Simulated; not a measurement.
# Pd: candidate structures, part 4 of 4

Aim: relax 2 candidate structures of Pd by the same steps and rank them by energy.

DFT PBE, scalar-relativistic, plane waves, PAW. The steps go on from the part before.

## (7) Coarse relaxation (candidate B)

The input, input.yaml:

```yaml
crystal:
  lattice:
    - [2.6625735786, 0.0, 0.0]
    - [-1.3312867893, 2.3058563585, 0.0]
    - [0.0, 0.0, 2.4878421875]
  atoms:
    - { symbol: Pd, position: [0.0, 0.0, 0.0] }
basis:
  ecutwfc: 420
kpoints:
  mp_grid: { grid: [9, 9, 8] }
hamiltonian:
  xc: pbe
scf:
  occupations: { method: gaussian, width: 0.1 }
  lower_state_search: "off"
output:
  forces: true
  stress: true
  eigenvalues: true
relax:
  adjacent_minimum: "off"
  f_tol: 0.04
  max_steps: 70
  cell: { stress_tol: 0.4 }
```

Log:

```text
Warning: RAYON_NUM_THREADS=1 ignored (pool sized by the plan → 1); use --threads N
Engine: dft, x86_64-unknown-linux-gnu
Pseudopotentials: kind: paw
Pseudopotential: Pd, paw, valence charge 18, recommended cutoff 420 eV (normal), Pd.paw
Functional definition: PBE
  parameter kappa = 0.804
  parameter beta = 0.06672455060314922
  exchange = pbe_x(kappa = kappa, mu = beta*pi^2/3)
  correlation = pbe_c(beta = beta)
Crystal: 1 atoms, lattice volume = 15.274 Å³
Basis set: ecut = 420 eV, 315 PW (Γ), exchange–correlation on 36×36×36 points (8 copies of the dense FFT grid, shifted against one another)
Bands: 13, of which v1, the nominal top of the filled ones, is band 9 counted from 1 (8 counted from 0)
Symmetry: 24 space group operations
Space group: P6/mmm (ITA 191), of the structure as read, at distance tolerance 2.5e-5 Å
k-points: 60 of 648
Non-local potential: Pd, projectors of the file, l = 0: 2, l = 1: 2, l = 2: 2, l = 3: 1
PAW form: soft (Blöchl's): semilocal exchange-correlation on the pseudo side does not see the compensation charge
PAW one-centre angular grid: Pd, 590 points (default); XC on 64 Gauss nodes
Initial density: superposition of atomic densities (neutral atoms: chi_scale 0, normalization atom), corrected by the library's trained network
Initial wavefunctions: pseudopotential atomic-orbital guess
Functional: x = pbe(κ = 0.804, μ = 0.2195149727645171), c = pbe(β = 0.06672455060314922)
SCF iter   1: F=—  HF=-6972.505640 eV  |F-HF|=—  |Δ(HF+E_count)|=         —  Δρ=7.86e-3  dr2=3.44e-3  ethr=1.77e-3  ⟨swp⟩=5.0  Hψ=4464  notcnv=0
preconditioner: auto → none  [metal: Δε(μ)=0.057 eV  Ē_g=14.330 eV  σ=0.100 eV  W_gap=0.30  n_scr=8 (ndim 8)  ℏωp=30.0 eV  f_vac=0.000  D(μ)=1.22/eV (n_scr^D=20)  sad-step TF]
SCF iter   2: F=—  HF=-6972.504909 eV  |F-HF|=—  |Δ(HF+E_count)|=   7.31e-4  Δρ=4.00e-3  dr2=9.74e-4  ethr=1.91e-5  ⟨swp⟩=1.0  Hψ=1261  notcnv=0
SCF iter   3: F=—  HF=-6972.504736 eV  |F-HF|=—  |Δ(HF+E_count)|=   1.73e-4  Δρ=1.13e-3  dr2=1.76e-4  ethr=5.41e-6  ⟨swp⟩=2.2  Hψ=1200  notcnv=0
SCF iter   4: F=—  HF=-6972.504687 eV  |F-HF|=—  |Δ(HF+E_count)|=   4.89e-5  Δρ=3.19e-4  dr2=7.88e-6  ethr=9.78e-7  ⟨swp⟩=2.1  Hψ=1103  notcnv=0
SCF iter   5: F=—  HF=-6972.504684 eV  |F-HF|=—  |Δ(HF+E_count)|=   2.23e-6  Δρ=5.36e-5  dr2=2.21e-7  ethr=4.38e-8  ⟨swp⟩=2.6  Hψ=1232  notcnv=0
SCF iter   6: F=-6972.504685 eV  HF=-6972.504685 eV  |F-HF|=4.24e-10  |Δ(HF+E_count)|=   2.59e-8  Δρ=4.58e-6  dr2=1.34e-9  ethr=5.56e-10  ⟨swp⟩=4.8  Hψ=2954  notcnv=0
SCF 1 converged in 6 iterations: F = -6972.504685 eV  dr2 = 1.34e-9
relax step   1: F+E_penalty+E_count = -6972.50468451 eV  Δ(F+E_penalty+E_count) = +0.000e0 eV  max|allowed force component| = 0.000e0 eV/Å  Δτ_max = 0.0000 Å  P = +15.240 GPa  Ω = 15.274 Å³  (6 SCF iters, dr2 threshold 1.00e-7 eV, accepted)
Crystal: 1 atoms, lattice volume = 16.497 Å³
Basis set: ecut = 420 eV, 327 PW (Γ), exchange–correlation on 36×36×36 points (8 copies of the dense FFT grid, shifted against one another)
Initial density: handed on by an earlier stage of this run
Initial wavefunctions: those handed on with the density
iter 1 solved again at ethr=3.25e-5 eV; its pass at ethr=3.10e-3 eV (dr2=5.84e-3 eV) is discarded
SCF iter   1: F=—  HF=-6972.590559 eV  |F-HF|=—  |Δ(HF+E_count)|=         —  Δρ=6.73e-3  dr2=5.91e-3  ethr=3.25e-5  ⟨swp⟩=1.1  Hψ=5712  notcnv=0
preconditioner: auto → none  [metal: Δε(μ)=0.070 eV  Ē_g=13.591 eV  σ=0.100 eV  W_gap=0.35  n_scr=8 (ndim 8)  ℏωp=28.9 eV  f_vac=0.000  D(μ)=1.28/eV (n_scr^D=20)]
SCF iter   2: F=—  HF=-6972.589818 eV  |F-HF|=—  |Δ(HF+E_count)|=   7.41e-4  Δρ=4.20e-3  dr2=1.24e-3  ethr=3.25e-5  ⟨swp⟩=2.1  Hψ=1041  notcnv=0
SCF iter   3: F=—  HF=-6972.589615 eV  |F-HF|=—  |Δ(HF+E_count)|=   2.02e-4  Δρ=1.57e-3  dr2=2.62e-4  ethr=6.90e-6  ⟨swp⟩=2.5  Hψ=1216  notcnv=0
SCF iter   4: F=—  HF=-6972.589601 eV  |F-HF|=—  |Δ(HF+E_count)|=   1.48e-5  Δρ=5.11e-4  dr2=2.47e-5  ethr=1.46e-6  ⟨swp⟩=1.0  Hψ=780  notcnv=0
SCF iter   5: F=—  HF=-6972.589599 eV  |F-HF|=—  |Δ(HF+E_count)|=   1.87e-6  Δρ=8.75e-5  dr2=5.64e-7  ethr=1.37e-7  ⟨swp⟩=1.2  Hψ=843  notcnv=0
SCF iter   6: F=-6972.589599 eV  HF=-6972.589599 eV  |F-HF|=2.66e-9  |Δ(HF+E_count)|=   1.95e-7  Δρ=8.72e-6  dr2=4.08e-9  ethr=5.56e-10  ⟨swp⟩=5.0  Hψ=3488  notcnv=0
SCF 2 converged in 6 iterations: F = -6972.589599 eV  dr2 = 4.08e-9
relax step   2: F+E_penalty+E_count = -6972.58959898 eV  Δ(F+E_penalty+E_count) = -8.491e-2 eV  max|allowed force component| = 0.000e0 eV/Å  Δτ_max = 0.0000 Å  P = +0.891 GPa  Ω = 16.497 Å³  energy of the carried Pulay correction = -5.855e-4 eV  (6 SCF iters, dr2 threshold 1.00e-7 eV, accepted)
Crystal: 1 atoms, lattice volume = 16.579 Å³
iter 1 solved again at ethr=1.77e-7 eV; its pass at ethr=3.10e-3 eV (dr2=3.19e-5 eV) is discarded
SCF iter   1: F=—  HF=-6972.592523 eV  |F-HF|=—  |Δ(HF+E_count)|=         —  Δρ=8.68e-4  dr2=4.17e-5  ethr=1.77e-7  ⟨swp⟩=2.3  Hψ=5782  notcnv=0
preconditioner: auto → none  [metal: Δε(μ)=0.074 eV  Ē_g=13.523 eV  σ=0.100 eV  W_gap=0.36  n_scr=8 (ndim 8)  ℏωp=28.8 eV  f_vac=0.000  D(μ)=1.26/eV (n_scr^D=20)]
SCF iter   2: F=—  HF=-6972.592516 eV  |F-HF|=—  |Δ(HF+E_count)|=   6.92e-6  Δρ=4.19e-4  dr2=7.42e-6  ethr=1.77e-7  ⟨swp⟩=2.6  Hψ=1175  notcnv=0
SCF iter   3: F=—  HF=-6972.592519 eV  |F-HF|=—  |Δ(HF+E_count)|=   2.70e-6  Δρ=1.75e-4  dr2=2.63e-6  ethr=4.12e-8  ⟨swp⟩=2.6  Hψ=1236  notcnv=0
SCF iter   4: F=-6972.592519 eV  HF=-6972.592519 eV  |F-HF|=2.83e-8  |Δ(HF+E_count)|=   1.05e-7  Δρ=3.73e-5  dr2=4.87e-8  ethr=5.56e-10  ⟨swp⟩=3.0  Hψ=2954  notcnv=0
SCF 3 converged in 4 iterations: F = -6972.592519 eV  dr2 = 4.87e-8
relax step   3: F+E_penalty+E_count = -6972.59251930 eV  Δ(F+E_penalty+E_count) = -2.920e-3 eV  max|allowed force component| = 0.000e0 eV/Å  Δτ_max = 0.0000 Å  P = +0.237 GPa  Ω = 16.579 Å³  energy of the carried Pulay correction = -6.242e-4 eV  (4 SCF iters, dr2 threshold 1.00e-7 eV, accepted)
Crystal: 1 atoms, lattice volume = 16.611 Å³
iter 1 solved again at ethr=2.96e-7 eV; its pass at ethr=3.10e-3 eV (dr2=5.33e-5 eV) is discarded
SCF iter   1: F=—  HF=-6972.592868 eV  |F-HF|=—  |Δ(HF+E_count)|=         —  Δρ=4.65e-4  dr2=1.01e-5  ethr=2.96e-7  ⟨swp⟩=2.0  Hψ=5147  notcnv=0
preconditioner: auto → none  [metal: Δε(μ)=0.025 eV  Ē_g=13.529 eV  σ=0.100 eV  W_gap=0.14  n_scr=8 (ndim 8)  ℏωp=28.8 eV  f_vac=0.000  D(μ)=1.28/eV (n_scr^D=20)]
SCF iter   2: F=—  HF=-6972.592855 eV  |F-HF|=—  |Δ(HF+E_count)|=   1.23e-5  Δρ=2.09e-4  dr2=1.56e-6  ethr=5.61e-8  ⟨swp⟩=2.0  Hψ=1151  notcnv=0
SCF iter   3: F=—  HF=-6972.592857 eV  |F-HF|=—  |Δ(HF+E_count)|=   1.08e-6  Δρ=7.89e-5  dr2=6.74e-7  ethr=8.67e-9  ⟨swp⟩=2.5  Hψ=1218  notcnv=0
SCF iter   4: F=-6972.592856 eV  HF=-6972.592856 eV  |F-HF|=6.48e-9  |Δ(HF+E_count)|=   7.66e-8  Δρ=2.39e-5  dr2=2.39e-8  ethr=5.56e-10  ⟨swp⟩=2.8  Hψ=2784  notcnv=0
SCF 4 converged in 4 iterations: F = -6972.592856 eV  dr2 = 2.39e-8
relax step   4: F+E_penalty+E_count = -6972.59285648 eV  Δ(F+E_penalty+E_count) = -3.372e-4 eV  max|allowed force component| = 0.000e0 eV/Å  Δτ_max = 0.0000 Å  P = +0.023 GPa  Ω = 16.611 Å³  energy of the carried Pulay correction = -6.394e-4 eV  (4 SCF iters, dr2 threshold 1.00e-7 eV, accepted)
Basis set: ecut = 420 eV, 327 PW (Γ), exchange–correlation on 40×40×36 points (8 copies of the dense FFT grid, shifted against one another)
Initial wavefunctions: pseudopotential atomic-orbital guess (no wavefunctions were taken with the density)
iter 1 solved again at ethr=1.39e-8 eV; its pass at ethr=3.10e-3 eV (dr2=2.50e-6 eV) is discarded
SCF iter   1: F=—  HF=-6972.593281 eV  |F-HF|=—  |Δ(HF+E_count)|=         —  Δρ=4.36e-4  dr2=9.92e-7  ethr=1.39e-8  ⟨swp⟩=2.8  Hψ=6363  notcnv=0
preconditioner: auto → none  [metal: Δε(μ)=0.026 eV  Ē_g=13.528 eV  σ=0.100 eV  W_gap=0.14  n_scr=8 (ndim 8)  ℏωp=28.8 eV  f_vac=0.000  D(μ)=1.27/eV (n_scr^D=20)]
SCF iter   2: F=—  HF=-6972.593360 eV  |F-HF|=—  |Δ(HF+E_count)|=   7.86e-5  Δρ=2.18e-4  dr2=2.36e-7  ethr=5.51e-9  ⟨swp⟩=1.0  Hψ=780  notcnv=0
SCF iter   3: F=—  HF=-6972.593390 eV  |F-HF|=—  |Δ(HF+E_count)|=   2.97e-5  Δρ=2.22e-5  dr2=5.12e-8  ethr=1.31e-9  ⟨swp⟩=2.4  Hψ=1034  notcnv=0
SCF iter   4: F=—  HF=-6972.593390 eV  |F-HF|=—  |Δ(HF+E_count)|=   8.61e-8  Δρ=6.03e-6  dr2=1.53e-9  ethr=2.85e-10  ⟨swp⟩=2.2  Hψ=1132  notcnv=0
SCF iter   5: F=-6972.593390 eV  HF=-6972.593390 eV  |F-HF|=7.91e-10  |Δ(HF+E_count)|=   1.21e-8  Δρ=1.45e-6  dr2=4.96e-11  ethr=3.56e-12  ⟨swp⟩=4.0  Hψ=2378  notcnv=0
SCF 5 converged in 5 iterations: F = -6972.593390 eV  dr2 = 4.96e-11
relax step   5: F+E_penalty+E_count = -6972.59338964 eV  Δ(F+E_penalty+E_count) = -5.332e-4 eV  max|allowed force component| = 0.000e0 eV/Å  Δτ_max = 0.0000 Å  P = +0.025 GPa  Ω = 16.611 Å³  stress off target by 8.70e-2 GPa  SCF on the basis re-selected at this cell (its energy is not comparable with the rows above)  (5 SCF iters)
basis re-selected at this cell: Δ(F+E_penalty+E_count) = -5.332e-4 eV, ΔP = +0.002 GPa vs the last step (what re-selecting the basis moved, of the pressure what is left beyond the Pulay correction that the steps carried, after the strain that the cell walked since its last selection, with what the two solves' SCF thresholds leave and, on support functions, any second-order correction that the steps lacked; it is no measure of the basis error at this ecutwfc). The dense FFT grid was sized anew with the basis: this SCF ran on 20×20×18 points, the steps before it on 18×18×18, so part of this shift can come from that change (see relax.cell in the input reference). This SCF's stress stands 8.70e-2 GPa from its target on what of the cell is left free (relax.cell.stress_tol is 4.00e-1 GPa) and its largest allowed force component is 0.00e0 eV/Å (relax.f_tol is 4.00e-2 eV/Å): within both
SCF converged after 5 iterations
Free energy (F): -6972.593390 eV
Harris-Foulkes:  -6972.593390 eV  (|F-HF|=7.91e-10)
Internal energy: -6972.587016 eV  (E = F + TS)
E sigma→0 (E₀):  -6972.590203 eV
Entropy (-TS):   -0.006374 eV (-6.374 meV/atom)
Fermi energy:    16.946819 eV
--- Per-component energies (eV) ---
  E_band       = -184.314145
  E_kinetic    = 513.634075
  E_local      = -1969.678360  (includes V_loc(G=0)·N_el)
  E_nonlocal   = 217.364743
  E_hartree    = 797.662138
  E_xc         = -168.249614
  E_vxc        = -211.019157  (∫ρ·V_xc dr)
  E_paw        = -3750.507181  (= ΣΔE_a)
  E_vpaw       = -329.940026  (= ΣTr[D̂ρ^β])
  E_aug_tail   = 0.000207  (compensation charges beyond the density's cutoff)
  E_ewald      = -2612.813024
  E_smearing   = -0.006374  (= −TS)
  E_closure    = 0.000000  (closes the sum)
  Σ components = -6972.593390   (vs F -6972.593390, Δ=0.00e0)
--- Forces (eV/Å), atoms counted from 1 ---
  atom   1  Pd     0.00000000     0.00000000     0.00000000
  max |Σ_I F_I| component: 4.93e-32 eV/Å
--- Stress (GPa, compression-positive) ---
       -0.005274       0.000000       0.000000
        0.000000      -0.005274      -0.000000
        0.000000      -0.000000       0.087025
  P = ⅓ Tr σ = 0.0255 GPa (0.255 kbar)
--- Band table (eV; the first three rows and the last of 60) ---
  k-point 0: bands = ["-67.0075", "-32.5508", "-32.5508", "-32.4959", "10.6143", "12.4047", "14.3982", "14.3982", "16.9900", "16.9900", "32.4497", "34.3521", "39.3203"]
  k-point 1: bands = ["-67.0029", "-32.5469", "-32.5469", "-32.5460", "10.9516", "12.7326", "14.4400", "14.4400", "16.7844", "16.7844", "30.1355", "34.6260", "40.1743"]
  k-point 2: bands = ["-66.9918", "-32.6658", "-32.5375", "-32.5375", "11.6753", "13.8391", "14.5424", "14.5424", "16.3174", "16.3174", "26.5063", "35.4031", "41.8299"]
  k-point 59: bands = ["-66.9220", "-32.7953", "-32.7953", "-32.7670", "13.2996", "13.2996", "14.8550", "14.8550", "17.5829", "26.2411", "28.6440", "28.6440", "30.9725"]
--- Relaxed structure (4 steps of the walk, 4 accepted, 1 SCFs on fresh bases) ---
  F+E_penalty+E_count = -6972.59338964 eV   max|allowed force component| = 0.000e0 eV/Å   (the final SCF, on the basis selected at the relaxed cell)
  cell:  # Å, volume = 16.6105 Å³
    - [2.6939729513886337, -2.5834489536327184e-35, 0.0]
    - [-1.3469864756943168, 2.333049013010697, 0.0]
    - [0.0, 0.0, 2.642814360560889]
  atoms:
    - { symbol: Pd, position: [0.0, 0.0, 0.0] }
```

Wall time 3.6 s (1 thread of an x86-64 CPU, shared host); peak memory 0.33 GiB.

The steps of the relaxation:

```csv
step,E - E(step 1) (eV/cell),largest force component (eV/Å),pressure (GPa),volume (Å³)
1,0.0000,0.0000,15.24,15.27
2,-0.0849,0.0000,0.89,16.50
3,-0.0878,0.0000,0.24,16.58
4,-0.0882,0.0000,0.02,16.61
5,-0.0887,0.0000,0.03,16.61
```

Step 1 is the start. Step 5 repeats the geometry before it on a plane-wave basis chosen anew for that cell, so its energy need not be comparable with the rows above.

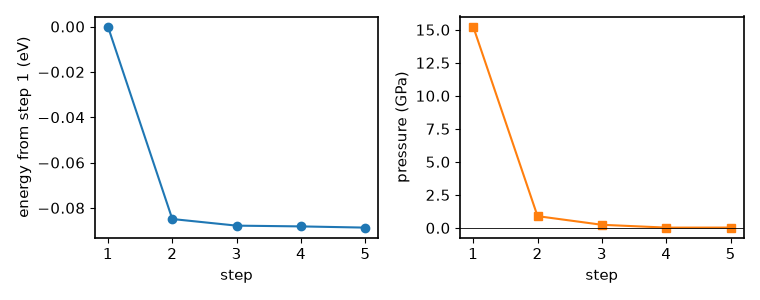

Energy and pressure along the relaxation.

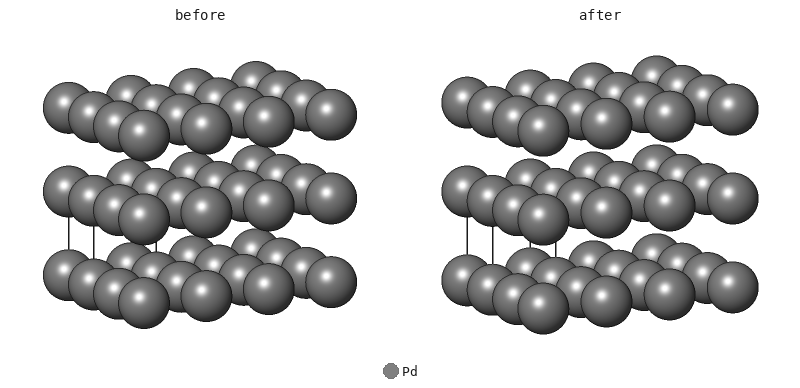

Before and after, at one scale.

|  | before | after | change |
| --- | --- | --- | --- |
| a (Å) | 2.663 | 2.694 | +1.2 % |
| b (Å) | 2.663 | 2.694 | +1.2 % |
| c (Å) | 2.488 | 2.643 | +6.2 % |
| volume (Å³/atom) | 15.27 | 16.61 | +8.7 % |
| shortest distance (Å) | 2.488 | 2.643 | +6.2 % |
| space group (0.01 Å) | P6/mmm | P6/mmm | same |

Forces and stress were held to the start's 24 operations: a distortion of lower symmetry was not tested.

## (8) Relaxing cell and atoms (candidate B)

The input, input.yaml:

```yaml
crystal:
  lattice:
    - [2.6939729514, 0.0, 0.0]
    - [-1.3469864757, 2.333049013, 0.0]
    - [0.0, 0.0, 2.6428143606]
  atoms:
    - { symbol: Pd, position: [0.0, 0.0, 0.0] }
basis:
  ecutwfc: 420
kpoints:
  mp_grid: { grid: [24, 24, 20] }
hamiltonian:
  xc: pbe
scf:
  occupations: { method: gaussian, width: 0.1 }
output:
  forces: true
  stress: true
  eigenvalues: true
relax:
  adjacent_minimum: "off"
  f_tol: 0.01
  max_steps: 80
  cell: { stress_tol: 0.05 }
```

Log, shortened:

```text
Warning: RAYON_NUM_THREADS=1 ignored (pool sized by the plan → 1); use --threads N
[...]
Pseudopotentials: kind: paw
Pseudopotential: Pd, paw, valence charge 18, recommended cutoff 420 eV (normal), Pd.paw
Functional definition: PBE
[...]
Crystal: 1 atoms, lattice volume = 16.611 Å³
Basis set: ecut = 420 eV, 327 PW (Γ), exchange–correlation on 40×40×36 points (8 copies of the dense FFT grid, shifted against one another)
[...]
--- Relaxed structure (2 steps of the walk, 2 accepted, 1 SCFs on fresh bases) ---
  F+E_penalty+E_count = -6972.60160843 eV   max|allowed force component| = 0.000e0 eV/Å   (the final SCF, on the basis selected at the relaxed cell)
  cell:  # Å, volume = 16.6053 Å³
    - [2.692959551511857, 0.0, 1.0845207372698483e-33]
    - [-1.3464797757559286, 2.332171382973217, 2.6487114406325905e-21]
    - [1.0639256705782351e-33, 3.0003881587377275e-21, 2.643970666559839]
  atoms:
    - { symbol: Pd, position: [0.0, 0.0, 0.0] }
```

Run time: 19 s. Hardware: 1 thread of an x86-64 CPU, shared host; peak memory 0.49 GiB.

Step by step:

```csv
step,energy from step 1 (eV/cell),largest force component (eV/Å),pressure (GPa),volume (Å³)
1,0.0000,0.0000,-0.04,16.61
2,0.0000,0.0000,0.02,16.61
3,0.0000,0.0000,0.02,16.61
```

Step 1 is the start. Step 3 repeats the geometry before it on a plane-wave basis chosen anew for that cell, so its energy need not be comparable with the rows above.

|  | before | after | change |
| --- | --- | --- | --- |
| a (Å) | 2.694 | 2.693 | 0.0 % |
| b (Å) | 2.694 | 2.693 | 0.0 % |
| c (Å) | 2.643 | 2.644 | 0.0 % |
| volume (Å³/atom) | 16.61 | 16.61 | 0.0 % |
| shortest distance (Å) | 2.643 | 2.644 | 0.0 % |
| space group (0.01 Å) | P6/mmm | P6/mmm | same |

Forces and stress were held to the start's 24 operations: a distortion of lower symmetry was not tested.

## (9) What came out

This closing draws on all 4 parts.

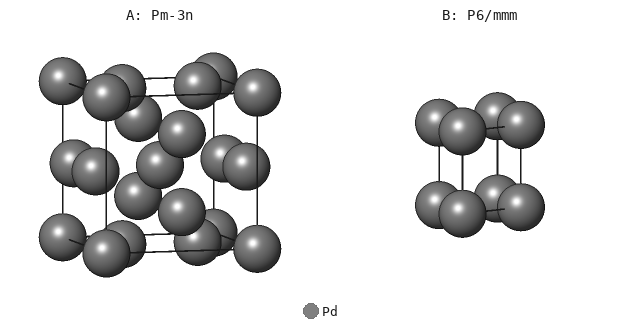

The relaxed structures, one cell each, at one scale.

| candidate | start | space group at the end | atoms | volume (Å³/atom) | energy above the lowest (meV/atom) | gap on the mesh (eV) |
| --- | --- | --- | --- | --- | --- | --- |
| A | beta-tungsten (A15) type (Pm-3n, No. 223) | Pm-3n | 8 | 15.75 | 0.0 | 0.00 |
| B | simple hexagonal type (P6/mmm, No. 191) | P6/mmm | 1 | 16.61 | 127.8 | 0.00 |

A (Pm-3n) is lowest, 128 meV/atom under B. The ranking holds among these candidates alone.
